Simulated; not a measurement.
# Y on the Ni(100) surface

Y atoms on one face of a Ni(100) slab of four planes, one for every four atoms of the outermost plane. The atoms were relaxed with PBE. Deeper planes are drawn paler.

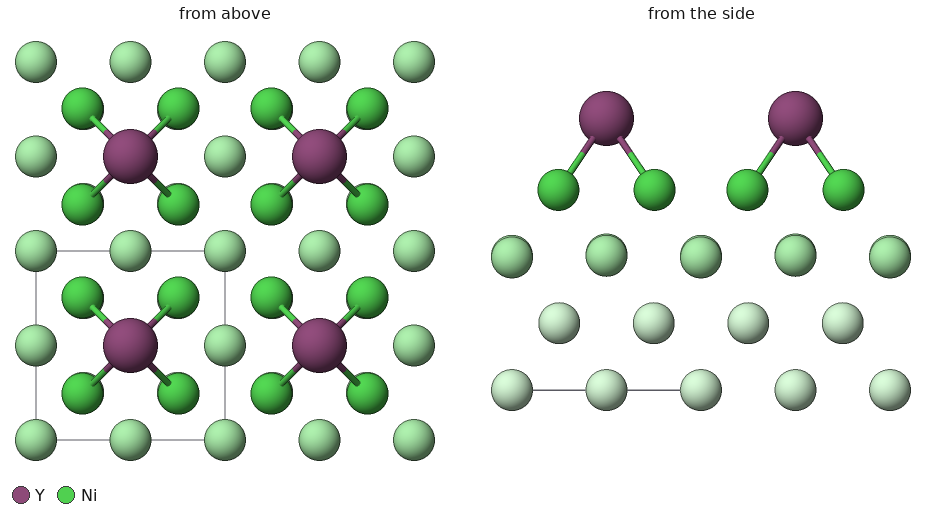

Each Y sits in a hollow between four atoms, 1.88 Å above the outermost plane of Ni, with Y–Ni distances of 2.60 Å. Whether another site would be lower in energy isn't told by this run.

Cost of the run (relaxation of atoms and DOS, PBE, spin-polarised, YNi16, 17 atoms, k-mesh 6×6×1, cutoff 420 eV): 17 min of wall time on 4 threads of Arm Neoverse V1, shared host.
